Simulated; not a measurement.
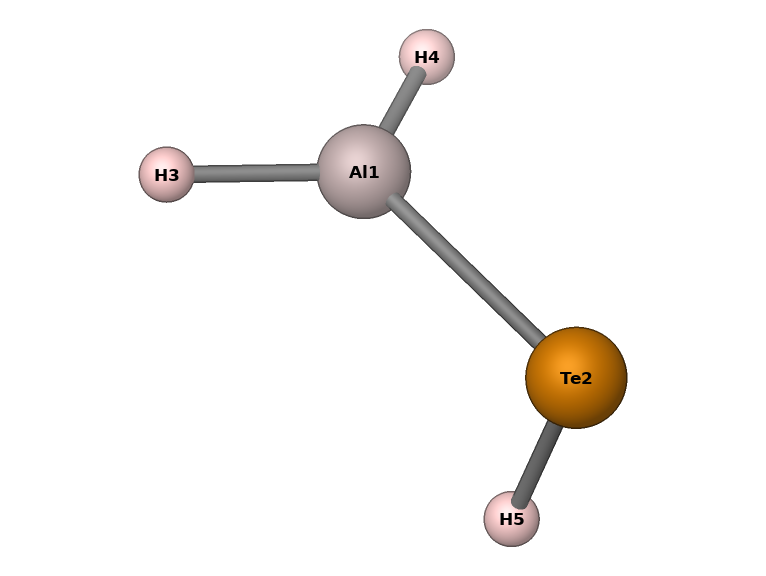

Figure made from data computed with an electronic-structure code.

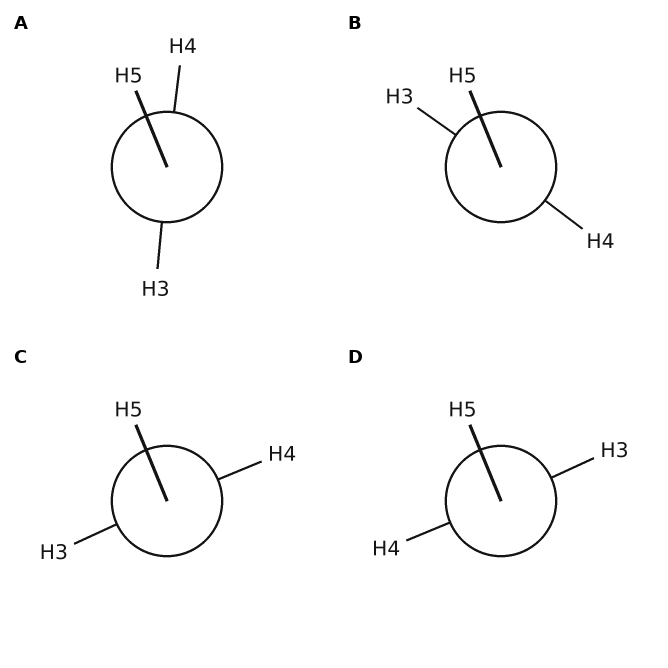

Distant atoms are faded towards the background colour. Bonds that would overlap in a projection are set slightly apart. Geometry: atoms displaced at random (about 0.05 Å) from a stationary point of GFN2-xTB.

Question: Which Newman projection shows the view along Te2–Al1, with Te2 in front?

Answer: D. The torsion angle H5–Te2–Al1–H3 is 88°, about perpendicular.

Time and hardware: the CCSD(T)/def2-TZVPP run behind this (5 atoms in its input) needed 33 s (wall time) on 4 threads (processor not recorded). The program was a development build.
